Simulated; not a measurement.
# Atoms in Al₇GaN₈

Al₇GaN₈ (space group F4̄3m, No. 216), a = 8.771 Å. The picture shows the structure after relaxing cell and atoms with r²SCAN.

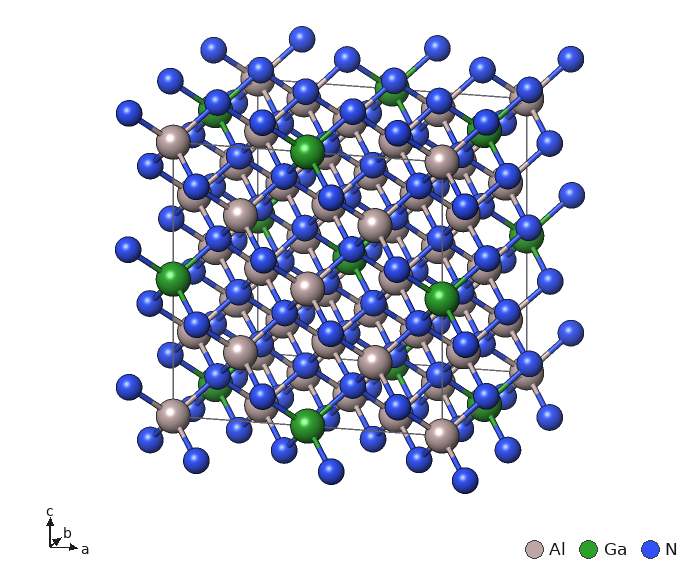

Thin lines mark the conventional cell. Atoms beyond the cell are drawn where they complete the neighbours of those inside.

Around each Al lie four N, at the corners of a regular tetrahedron, 1.89–1.90 Å away. Around each Ga lie four N, at the corners of a regular tetrahedron, 1.94 Å away. The AlN₄ tetrahedra share corners with one another. No two GaN₄ tetrahedra have an atom in common. Taken together, the bonds run through the whole crystal in three dimensions.

The conventional cell holds 4 formula units in 674.7 Å³, which makes a density of 3.65 g/cm³. The structure was constructed for the calculation and doesn't come from an experiment.

The run (cell relaxation, r2SCAN, Al7GaN8, 16 atoms, k-mesh 4×4×4, cutoff 600 eV) took 45 s on 4 threads of Intel Xeon at 2.50GHz (Skylake/Cascade Lake), shared host.
